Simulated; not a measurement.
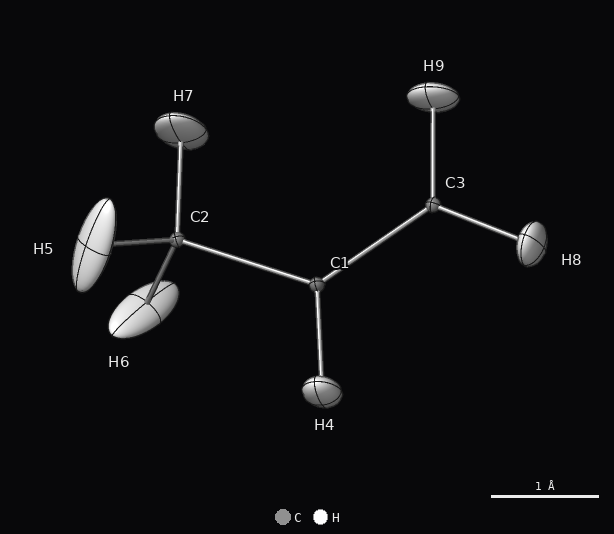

Displacement ellipsoids at the 50 % level, from the internal vibrations of the free molecule (harmonic, no overall translation or rotation; no half-axis is drawn under 0.075 Å). Vibrations computed with RKS PBE0-D4/def2-TZVP. Temperature: 600 K.

Give the displacement parameters, one line for each set of equivalent atoms.

| atom | U_eq (Å²) | rms amplitudes (Å) |
| --- | --- | --- |
| C1 | 0.0021 | 0.026, 0.047, 0.060 |
| C2 | 0.00091 | 0.021, 0.024, 0.042 |
| C3 | 0.0013 | 0.021, 0.041, 0.042 |
| H4 | 0.0179 | 0.084, 0.119, 0.181 |
| H5, H6 | 0.0419 | 0.076, 0.133, 0.320 |
| H7 | 0.0339 | 0.074, 0.155, 0.269 |
| H8 | 0.0180 | 0.080, 0.140, 0.167 |
| H9 | 0.0216 | 0.073, 0.159, 0.185 |

Run time: the PBE0-D4/def2-TZVP vibrational analysis behind this (9 atoms in its input) took 51 s on 2 threads of AMD EPYC 7R13. The host was shared, and the program was a development build.
